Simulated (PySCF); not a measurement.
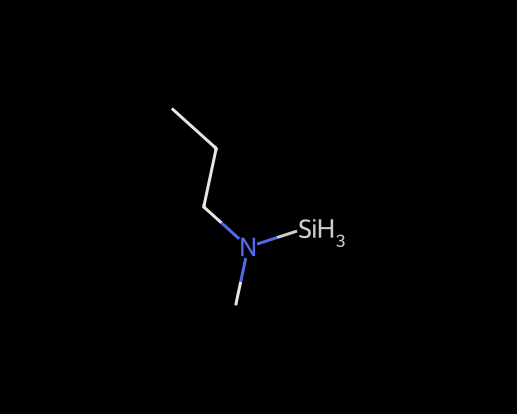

Source: calculation with PySCF.

Question: Transcribe the drawing into SMILES.

Answer: CCCN(C)[SiH3]

Question: What is the molecular formula?

Answer: C4H13NSi.

Question: An optimisation with PBE0-D3(BJ)/def2-SVP gave a structure of which point group?

Answer: C1. Other conformers may differ.

Cost: the PBE0-D3(BJ)/def2-SVP geometry optimisation behind this (19 atoms in its input) took 51 s of wall time on one thread (processor not recorded).
